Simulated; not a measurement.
## GaN (F-43m) under uniaxial strain along [110]

Wanted: the shifts of the zone-centre modes of GaN (F-43m) with strain.

Main program and level: unnamed code; DFT LDA, scalar-relativistic, plane waves, PAW; PAW set soft_1.

## (1) The structure

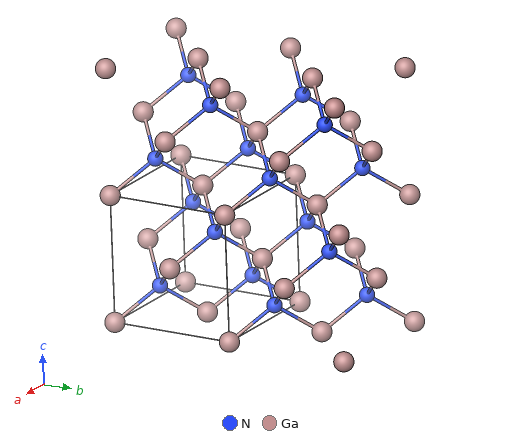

The cell as given, slightly off an axis (nitrogen blue, gallium pink). 1×2×2 cells are drawn. This picture shows the conventional cell, with its axes. Bonds to atoms that aren't drawn are left out. Some periodic images of atoms are drawn too.

Coordinates:

```cif
data_structure
_symmetry_space_group_name_H-M 'F-43m'
_symmetry_Int_Tables_number 216
_cell_length_a 4.5070
_cell_length_b 4.5070
_cell_length_c 4.5070
_cell_angle_alpha 90.000
_cell_angle_beta 90.000
_cell_angle_gamma 90.000
_cell_volume 91.55
loop_
_atom_site_label
_atom_site_type_symbol
_atom_site_symmetry_multiplicity
_atom_site_Wyckoff_symbol
_atom_site_fract_x
_atom_site_fract_y
_atom_site_fract_z
_atom_site_occupancy
N1 N 4 d 0.25000 0.25000 0.75000 1
Ga1 Ga 4 a 0.00000 0.00000 0.00000 1
```

## (2) Bringing the structure to rest

Harmonic phonons are second derivatives at a point where the forces vanish, and they are wanted at zero stress, so atoms and cell are relaxed first.

input.yaml

```yaml
crystal:
  lattice:
    - [0.0, 2.2535006075, 2.2535006075]
    - [2.2535006075, 0.0, 2.2535006075]
    - [2.2535006075, 2.2535006075, 0.0]
  atoms:
    - { symbol: "N", position: [0.25, 0.25, 0.25] }
    - { symbol: Ga, position: [0.0, 0.0, 0.0] }
kpoints:
  mp_grid: { grid: [10, 10, 10] }
hamiltonian:
  xc: lda
  pseudopotentials: { kind: paw, paw: { folder: soft_1 }, xc_functional: pbe }
scf:
  occupations: { method: gaussian, width: 0.02 }
output:
  forces: true
  stress: true
  eigenvalues: true
relax:
  adjacent_minimum: "off"
  f_tol: 0.005
  max_steps: 80
  cell: { stress_tol: 0.05 }
```

The run is started by

```sh
dft run input.yaml --threads 4 --pin off --max-ram 10240MiB --backend cpu --events-out ev --progress --plain --runs-dir out
```

Numbers of over 12 decimals in the logs are rounded to 6 here.

Output:

```text
Engine: dft, aarch64-unknown-linux-gnu
Pseudopotentials: kind: paw
Pseudopotential: N, paw, valence charge 5, recommended cutoff 420 eV (normal), soft_1/N.paw
Pseudopotential: Ga, paw, valence charge 13, recommended cutoff 420 eV (normal), soft_1/Ga.paw
Functional definition: SPW92
  exchange = slater_x
  correlation = pw_c
Crystal: 2 atoms, lattice volume = 22.888 Å³
Basis set: ecut = 420 eV, 459 PW (Γ)
Bands: 13, of which v1, the nominal top of the filled ones, is band 9 counted from 1 (8 counted from 0)
Symmetry: 24 space group operations
Space group: F-43m (ITA 216), of the structure as read, at distance tolerance 2.8e-5 Å
k-points: 47 of 1000 (time reversal used)
Non-local potential: N, projectors of the file, l = 0: 2, l = 1: 2, l = 2: 1
Non-local potential: Ga, projectors of the file, l = 0: 2, l = 1: 2, l = 2: 3, l = 3: 1
PAW form: soft (Blöchl's): semilocal exchange-correlation on the pseudo side does not see the compensation charge
PAW frozen core: N, regenerated for the run's functional, and the local potential with it (the file was generated under x = pbe(κ = 0.804, μ = 0.219515), c = pbe(β = 0.066725))
PAW frozen core: Ga, regenerated for the run's functional, and the local potential with it (the file was generated under x = pbe(κ = 0.804, μ = 0.219515), c = pbe(β = 0.066725))
PAW one-centre angular grid: N, 110 points (default); XC on 64 Gauss nodes
PAW one-centre angular grid: Ga, 590 points (default); XC on 64 Gauss nodes
Initial density: superposition of atomic densities (chi_scale 0.1, normalization cell, long waves kept (reshape's long-wave potential 0.00 eV rms))
Initial wavefunctions: pseudopotential atomic-orbital guess
Functional: x = slater, c = lda
SCF iter   1: F=—  HF=-4082.668763 eV  |F-HF|=—  |Δ(HF+E_count)|=         —  Δρ=1.02e-1  dr2=2.07e0  ethr=3.10e-3  ⟨swp⟩=4.8  Hψ=3139  notcnv=0
preconditioner: auto → none  [insulator: Δε(μ)=2.582 eV  Ē_g=19.053 eV  σ=0.020 eV  W_gap=1.00  n_scr=8 (ndim 8)  ℏωp=32.9 eV  f_vac=0.000  D(μ)=0.00/eV (n_scr^D=0)  ε∞_Penn≈4.0]
SCF iter   2: F=—  HF=-4082.150932 eV  |F-HF|=—  |Δ(HF+E_count)|=   5.18e-1  Δρ=3.89e-2  dr2=2.88e-1  ethr=3.10e-3  ⟨swp⟩=2.6  Hψ=1415  notcnv=0
SCF iter   3: F=—  HF=-4082.079171 eV  |F-HF|=—  |Δ(HF+E_count)|=   7.18e-2  Δρ=1.14e-2  dr2=1.19e-2  ethr=1.60e-3  ⟨swp⟩=2.9  Hψ=1164  notcnv=0
SCF iter   4: F=—  HF=-4082.071535 eV  |F-HF|=—  |Δ(HF+E_count)|=   7.64e-3  Δρ=1.81e-3  dr2=3.04e-4  ethr=6.64e-5  ⟨swp⟩=2.0  Hψ=1273  notcnv=0
SCF iter   5: F=—  HF=-4082.071384 eV  |F-HF|=—  |Δ(HF+E_count)|=   1.51e-4  Δρ=2.82e-4  dr2=6.51e-6  ethr=1.69e-6  ⟨swp⟩=2.0  Hψ=1216  notcnv=0
SCF iter   6: F=—  HF=-4082.071387 eV  |F-HF|=—  |Δ(HF+E_count)|=   2.62e-6  Δρ=1.69e-5  dr2=3.23e-8  ethr=5.56e-10  ⟨swp⟩=3.6  Hψ=3086  notcnv=0
SCF iter   7: F=-4082.071387 eV  HF=-4082.071387 eV  |F-HF|=4.09e-12  |Δ(HF+E_count)|=   4.63e-9  Δρ=1.03e-6  dr2=9.94e-11  ethr=1.80e-10  ⟨swp⟩=1.9  Hψ=2061  notcnv=0
SCF 1 converged in 7 iterations: F = -4082.071387 eV  dr2 = 9.94e-11
  greatest PAW one-centre occupation: 0.996 electrons in one spin orbital (limit 2), on the Ga atom at site 1 (counted from 0), in its partial waves of l = 2
relax step   1: F+E_penalty+E_count = -4082.07138677 eV  Δ(F+E_penalty+E_count) = +0.000e0 eV  max|allowed force component| = 2.313e-17 eV/Å  Δτ_max = 0.0000 Å  P = -6.500 GPa  Ω = 22.888 Å³  (7 SCF iters, dr2 threshold 1.00e-7 eV, accepted)
Crystal: 2 atoms, lattice volume = 22.421 Å³
Basis set: ecut = 420 eV, 411 PW (Γ)
Initial density: handed on by an earlier stage of this run
Initial wavefunctions: those handed on with the density
iter 1 solved again at ethr=2.24e-5 eV; its pass at ethr=3.10e-3 eV (dr2=4.03e-3 eV) is discarded
SCF iter   1: F=—  HF=-4082.087159 eV  |F-HF|=—  |Δ(HF+E_count)|=         —  Δρ=4.12e-3  dr2=4.09e-3  ethr=2.24e-5  ⟨swp⟩=1.0  Hψ=3928  notcnv=0
preconditioner: auto → none  [insulator: Δε(μ)=1.904 eV  Ē_g=18.830 eV  σ=0.020 eV  W_gap=1.00  n_scr=8 (ndim 8)  ℏωp=33.3 eV  f_vac=0.000  D(μ)=0.00/eV (n_scr^D=0)  ε∞_Penn≈4.1]
SCF iter   2: F=—  HF=-4082.086101 eV  |F-HF|=—  |Δ(HF+E_count)|=   1.06e-3  Δρ=1.34e-3  dr2=4.96e-4  ethr=2.24e-5  ⟨swp⟩=2.7  Hψ=1027  notcnv=0
SCF iter   3: F=—  HF=-4082.085976 eV  |F-HF|=—  |Δ(HF+E_count)|=   1.25e-4  Δρ=3.72e-4  dr2=1.44e-5  ethr=2.75e-6  ⟨swp⟩=2.6  Hψ=979  notcnv=0
SCF iter   4: F=—  HF=-4082.085965 eV  |F-HF|=—  |Δ(HF+E_count)|=   1.11e-5  Δρ=1.07e-4  dr2=1.07e-6  ethr=8.00e-8  ⟨swp⟩=2.1  Hψ=958  notcnv=0
iter 5 did not close the SCF: its close was put off for the readings that it lacked (scf_convergence_deferred on its scf_iter line)
SCF iter   5: F=-4082.085965 eV  HF=-4082.085965 eV  |F-HF|=4.37e-9  |Δ(HF+E_count)|=   9.97e-8  Δρ=1.09e-5  dr2=9.02e-9  ethr=5.94e-9  ⟨swp⟩=2.1  Hψ=1029  notcnv=0
SCF iter   6: F=-4082.085965 eV  HF=-4082.085965 eV  |F-HF|=1.46e-11  |Δ(HF+E_count)|=   6.51e-9  Δρ=8.35e-7  dr2=8.46e-11  ethr=5.01e-11  ⟨swp⟩=1.1  Hψ=1938  notcnv=0
SCF 2 converged in 6 iterations: F = -4082.085965 eV  dr2 = 8.46e-11
relax step   2: F+E_penalty+E_count = -4082.08596511 eV  Δ(F+E_penalty+E_count) = -1.458e-2 eV  max|allowed force component| = 2.949e-17 eV/Å  Δτ_max = 0.0000 Å  P = -2.697 GPa  Ω = 22.421 Å³  energy of the carried Pulay correction = +1.081e-3 eV  (6 SCF iters, dr2 threshold 2.00e-7 eV, accepted)
Crystal: 2 atoms, lattice volume = 22.102 Å³
iter 1 solved again at ethr=1.11e-5 eV; its pass at ethr=3.10e-3 eV (dr2=2.00e-3 eV) is discarded
SCF iter   1: F=—  HF=-4082.089883 eV  |F-HF|=—  |Δ(HF+E_count)|=         —  Δρ=2.94e-3  dr2=2.04e-3  ethr=1.11e-5  ⟨swp⟩=1.4  Hψ=3579  notcnv=0
preconditioner: auto → none  [insulator: Δε(μ)=1.988 eV  Ē_g=18.939 eV  σ=0.020 eV  W_gap=1.00  n_scr=8 (ndim 8)  ℏωp=33.5 eV  f_vac=0.000  D(μ)=0.00/eV (n_scr^D=0)  ε∞_Penn≈4.1]
SCF iter   2: F=—  HF=-4082.089351 eV  |F-HF|=—  |Δ(HF+E_count)|=   5.32e-4  Δρ=9.57e-4  dr2=2.48e-4  ethr=1.11e-5  ⟨swp⟩=2.6  Hψ=1011  notcnv=0
SCF iter   3: F=—  HF=-4082.089289 eV  |F-HF|=—  |Δ(HF+E_count)|=   6.21e-5  Δρ=2.92e-4  dr2=8.83e-6  ethr=1.38e-6  ⟨swp⟩=2.9  Hψ=1004  notcnv=0
SCF iter   4: F=—  HF=-4082.089283 eV  |F-HF|=—  |Δ(HF+E_count)|=   5.86e-6  Δρ=8.23e-5  dr2=6.01e-7  ethr=4.90e-8  ⟨swp⟩=2.2  Hψ=974  notcnv=0
iter 5 did not close the SCF: its close was put off for the readings that it lacked (scf_convergence_deferred on its scf_iter line)
SCF iter   5: F=-4082.089283 eV  HF=-4082.089283 eV  |F-HF|=1.06e-9  |Δ(HF+E_count)|=   8.80e-8  Δρ=6.35e-6  dr2=3.17e-9  ethr=3.34e-9  ⟨swp⟩=2.0  Hψ=858  notcnv=0
SCF iter   6: F=-4082.089283 eV  HF=-4082.089283 eV  |F-HF|=1.07e-10  |Δ(HF+E_count)|=   1.98e-9  Δρ=8.26e-7  dr2=1.00e-10  ethr=1.76e-11  ⟨swp⟩=1.3  Hψ=1863  notcnv=0
SCF 3 converged in 6 iterations: F = -4082.089283 eV  dr2 = 1.00e-10
relax step   3: F+E_penalty+E_count = -4082.08928301 eV  Δ(F+E_penalty+E_count) = -3.318e-3 eV  max|allowed force component| = 3.701e-17 eV/Å  Δτ_max = 0.0000 Å  P = +0.160 GPa  Ω = 22.102 Å³  energy of the carried Pulay correction = +1.833e-3 eV  (6 SCF iters, dr2 threshold 2.00e-7 eV, accepted)
[...]
relax step   4: F+E_penalty+E_count = -4082.08924968 eV  Δ(F+E_penalty+E_count) = +3.333e-5 eV  max|allowed force component| = 1.156e-17 eV/Å  Δτ_max = 0.0000 Å  P = -0.004 GPa  Ω = 22.119 Å³  energy of the carried Pulay correction = +1.791e-3 eV  (6 SCF iters, dr2 threshold 6.44e-8 eV, accepted)
[...]
relax step   5: F+E_penalty+E_count = -4082.08780461 eV  Δ(F+E_penalty+E_count) = +1.445e-3 eV  max|allowed force component| = 3.469e-17 eV/Å  Δτ_max = 0.0000 Å  P = -0.107 GPa  Ω = 22.119 Å³  stress off target by 1.07e-1 GPa  SCF on the basis re-selected at this cell (its energy is not comparable with the rows above)  (6 SCF iters)
[...]
relax step   6: F+E_penalty+E_count = -4082.08783562 eV  Δ(F+E_penalty+E_count) = -3.101e-5 eV  max|allowed force component| = 3.469e-17 eV/Å  Δτ_max = 0.0000 Å  P = -0.001 GPa  Ω = 22.108 Å³  energy of the carried Pulay correction = +2.715e-5 eV  (6 SCF iters, dr2 threshold 2.85e-8 eV, accepted)
iter 1 solved again at ethr=2.05e-8 eV; its pass at ethr=3.10e-3 eV (dr2=3.69e-6 eV) is discarded
SCF iter   1: F=—  HF=-4082.087778 eV  |F-HF|=—  |Δ(HF+E_count)|=         —  Δρ=5.47e-6  dr2=9.89e-10  ethr=2.05e-8  ⟨swp⟩=3.2  Hψ=4954  notcnv=0
preconditioner: auto → none  [insulator: Δε(μ)=1.961 eV  Ē_g=18.927 eV  σ=0.020 eV  W_gap=1.00  n_scr=8 (ndim 8)  ℏωp=33.5 eV  f_vac=0.000  D(μ)=0.00/eV (n_scr^D=0)  ε∞_Penn≈4.1]
SCF iter   2: F=—  HF=-4082.087778 eV  |F-HF|=—  |Δ(HF+E_count)|=   5.01e-7  Δρ=2.81e-6  dr2=2.98e-10  ethr=5.50e-12  ⟨swp⟩=2.0  Hψ=1025  notcnv=0
SCF iter   3: F=—  HF=-4082.087778 eV  |F-HF|=—  |Δ(HF+E_count)|=  1.43e-10  Δρ=6.49e-7  dr2=2.23e-11  ethr=1.66e-12  ⟨swp⟩=2.2  Hψ=1009  notcnv=0
iter 4 did not close the SCF: its close was put off for the readings that it lacked (scf_convergence_deferred on its scf_iter line)
SCF iter   4: F=-4082.087778 eV  HF=-4082.087778 eV  |F-HF|=4.55e-13  |Δ(HF+E_count)|=  2.50e-11  Δρ=1.49e-7  dr2=1.39e-12  ethr=1.00e-12  ⟨swp⟩=2.0  Hψ=834  notcnv=0
iter 5 did not close the SCF: its close was put off for the readings that it lacked (scf_convergence_deferred on its scf_iter line)
SCF iter   5: F=-4082.087778 eV  HF=-4082.087778 eV  |F-HF|=4.55e-13  |Δ(HF+E_count)|=  1.82e-12  Δρ=1.31e-8  dr2=8.22e-15  ethr=1.00e-12  ⟨swp⟩=1.0  Hψ=611  notcnv=0
iter 6 did not close the SCF: its close was put off for the readings that it lacked (scf_convergence_deferred on its scf_iter line)
SCF iter   6: F=-4082.087778 eV  HF=-4082.087778 eV  |F-HF|=0.00e0  |Δ(HF+E_count)|=  4.55e-13  Δρ=1.38e-9  dr2=1.69e-16  ethr=1.00e-12  ⟨swp⟩=1.0  Hψ=611  notcnv=0
iter 7 did not close the SCF: its close was put off for the readings that it lacked (scf_convergence_deferred on its scf_iter line)
SCF iter   7: F=-4082.087778 eV  HF=-4082.087778 eV  |F-HF|=4.55e-13  |Δ(HF+E_count)|=  4.55e-13  Δρ=2.27e-10  dr2=5.52e-18  ethr=1.00e-12  ⟨swp⟩=1.0  Hψ=611  notcnv=0
SCF iter   8: F=-4082.087778 eV  HF=-4082.087778 eV  |F-HF|=4.55e-13  |Δ(HF+E_count)|=  4.55e-13  Δρ=3.47e-11  dr2=1.79e-19  ethr=1.00e-12  ⟨swp⟩=1.2  Hψ=1463  notcnv=0
SCF 7 converged in 8 iterations: F = -4082.087778 eV  dr2 = 1.79e-19
relax step   7: F+E_penalty+E_count = -4082.08777815 eV  Δ(F+E_penalty+E_count) = +5.747e-5 eV  max|allowed force component| = 5.320e-17 eV/Å  Δτ_max = 0.0000 Å  P = -0.001 GPa  Ω = 22.108 Å³  stress off target by 1.38e-3 GPa  SCF on the basis re-selected at this cell (its energy is not comparable with the rows above)  (8 SCF iters)
basis re-selected at this cell: Δ(F+E_penalty+E_count) = +5.747e-5 eV, ΔP = -0.001 GPa vs the last step (what re-selecting the basis moved, of the pressure what is left beyond the Pulay correction that the steps carried, after the strain that the cell walked since its last selection, with what the two solves' SCF thresholds leave and, on support functions, any second-order correction that the steps lacked; it is no m [...]
SCF converged after 8 iterations
Free energy (F): -4082.087778 eV
Harris-Foulkes:  -4082.087778 eV  (|F-HF|=4.55e-13)
Internal energy: -4082.087778 eV  (E = F + TS)
E sigma→0 (E₀):  -4082.087778 eV
Fermi energy:    10.786263 eV
--- Per-component energies (eV) ---
  E_band       = -4.800310
  E_kinetic    = 241.784932
  E_local      = -1390.188625  (includes V_loc(G=0)·N_el)
  E_nonlocal   = -51.791858
  E_hartree    = 883.352143
  E_xc         = -121.845786
  E_vxc        = -131.438246  (∫ρ·V_xc dr)
  E_paw        = -2039.317283  (= ΣΔE_a)
  E_vpaw       = -439.871437  (= ΣTr[D̂ρ^β])
  E_aug_tail   = 0.000639  (compensation charges beyond the density's cutoff)
  E_ewald      = -1605.890464
  E_core_change = 1.808525  (= ΣΔE_core)
  E_smearing   = -0.000000  (= −TS)
  E_closure    = 0.000000  (closes the sum)
  Σ components = -4082.087778   (vs F -4082.087778, Δ=0.00e0)
--- Forces (eV/Å), atoms counted from 1 ---
  atom   1  N     -0.00000000    -0.00000000    -0.00000000
  atom   2  Ga     0.00000000     0.00000000    -0.00000000
  max |Σ_I F_I| component: 1.02e-16 eV/Å
--- Stress (GPa, compression-positive) ---
       -0.001384       0.000000      -0.000000
        0.000000      -0.001384       0.000000
       -0.000000       0.000000      -0.001384
  P = ⅓ Tr σ = -0.0014 GPa (-0.014 kbar)
--- Band table (eV; the first three rows and the last of 47) ---
  k-point 0: bands = [... 5 lower, -3.4683, 9.8055, 9.8055, 9.8055, 11.7668, 20.1474, 20.1474, 20.1474]
  k-point 1: bands = [... 5 lower, -3.4698, 8.7244, 9.6920, 9.6920, 12.5799, 19.6436, 20.3182, 20.3182]
  k-point 2: bands = [... 5 lower, -3.4687, 6.8628, 9.4143, 9.4143, 13.6387, 18.8623, 20.5904, 20.5904]
  k-point 46: bands = [... 5 lower, -1.3030, 3.8369, 6.0209, 6.0263, 15.6019, 18.1657, 20.6834, 20.9635]
--- Relaxed structure (5 steps of the walk, 5 accepted, 2 SCFs on fresh bases) ---
  F+E_penalty+E_count = -4082.08777815 eV   max|allowed force component| = 5.320e-17 eV/Å   (the final SCF, on the basis selected at the relaxed cell)
  cell:  # Å, volume = 22.1077 Å³
    - [0, 2.227603, 2.227603]
    - [2.227603, 0, 2.227603]
    - [2.227603, 2.227603, 0]
  atoms:
    - { symbol: N, position: [0.25, 0.25, 0.250000] }
    - { symbol: Ga, position: [0, 0, 0] }
```

Wall time 4.2 s (4 threads of Arm Neoverse V1, shared host); peak memory 0.31 GiB.

The steps of the relaxation:

```
step  energy less that of the first step (eV)  largest force component (eV/Å)  pressure (GPa)  volume (Å³)
   1                                   0.0000                          0.0000           -6.50        22.89
   2                                  -0.0146                          0.0000           -2.70        22.42
   3                                  -0.0179                          0.0000            0.16        22.10
   4                                  -0.0179                          0.0000            0.00        22.12
  5*                                  -0.0164                          0.0000           -0.11        22.12
   6                                  -0.0164                          0.0000            0.00        22.11
  7*                                  -0.0164                          0.0000            0.00        22.11
```

Relaxation steps marked * repeat the geometry before them on a plane-wave basis chosen anew for their cell, so energy and pressure can jump there.

The run keeps the 24 symmetry operations that it works with, so distortions that break them were not tested.

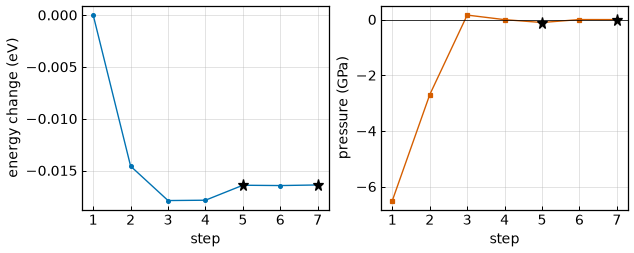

Energy and pressure along the relaxation. Stars mark steps on a basis chosen anew.

```
conventional cell, symmetrised  before  after  change
                         a (Å)   4.507  4.455  -1.1 %
                         b (Å)   4.507  4.455  -1.1 %
                         c (Å)   4.507  4.455  -1.1 %
              volume (Å³/atom)   11.44  11.05  -3.4 %
```

The relaxed structure:

```xyz
2
Lattice="0.0000 2.2276 2.2276 2.2276 0.0000 2.2276 2.2276 2.2276 0.0000" Properties=species:S:1:pos:R:3 pbc="T T T"
N     1.1138    1.1138    1.1138
Ga    0.0000    0.0000    0.0000
```

This step gave:

```yaml
pressure: -0.001384 GPa
gap_on_the_k_mesh: 1.961 eV
volume_per_atom: 11.05 Å³
```

In this step the volume went from 11.44 to 11.05 Å³/atom.

## (3) Tight relaxation

Phonons need small forces and stress, so the relaxation is finished with tight tolerances on 12×12×12 k points.

input.yaml, the sections that differ from step 2:

```yaml
crystal:
  lattice:
    - [0.0, 2.2276025128, 2.2276025128]
    - [2.2276025128, 0.0, 2.2276025128]
    - [2.2276025128, 2.2276025128, 0.0]
  atoms:
    - { symbol: "N", position: [0.25, 0.25, 0.25] }
    - { symbol: Ga, position: [0.0, 0.0, 0.0] }
kpoints:
  mp_grid: { grid: [12, 12, 12] }
scf:
  occupations: { method: fixed }
relax:
  adjacent_minimum: "off"
  f_tol: 0.001
  max_steps: 60
  cell: { stress_tol: 0.01 }
# hamiltonian, output: as in step 2
```

Output:

```text
[...]
Crystal: 2 atoms, lattice volume = 22.108 Å³
Basis set: ecut = 420 eV, 411 PW (Γ)
Bands: 13, of which v1, the nominal top of the filled ones, is band 9 counted from 1 (8 counted from 0)
Symmetry: 24 space group operations
[...]
k-points: 72 of 1728 (time reversal used)
[...]
k-point 71: bands = [... 5 lower, -1.2721, 3.8936, 5.9120, 5.9422, 15.9946, 18.3826, 20.2309, 20.8609]
--- Relaxed structure (1 steps of the walk, 1 accepted, 1 SCFs on fresh bases) ---
[...]
cell:  # Å, volume = 22.1077 Å³
    - [0.0, 2.2276025128, 2.2276025128]
    - [2.2276025128, 0.0, 2.2276025128]
    - [2.2276025128, 2.2276025128, 0.0]
  atoms:
    - { symbol: N, position: [0.25, 0.25, 0.25] }
    - { symbol: Ga, position: [0.0, 0.0, 0.0] }
[key lines of the parts left out:]
SCF converged after 5 iterations
Free energy (F): -4082.087848 eV
Fermi energy:    9.805454 eV
P = ⅓ Tr σ = -0.0007 GPa (-0.007 kbar)
```

Elapsed: 1.7 s, on 4 threads; peak memory 0.31 GiB.

Little changed from the start: no atom moved by 0.005 Å and no cell edge by 0.1 %.

Numbers from this step:

```yaml
pressure: -7.36e-4 GPa
```

The forces vanish by symmetry and the pressure is -0.001 GPa, within the tolerances set. The cell now holds 11.05 Å³/atom.

(Part 1 of 3 ends here.)

[Logs are printed without paths, hosts, clocks, repeated set-up lines and the standing remarks that a program may print on its own settings, such as how far it seeks lower states.]

[Hosts, paths, dates, database ids (printed as entryN), source tags and the programs' standing remarks are cut or masked in the printed files.]
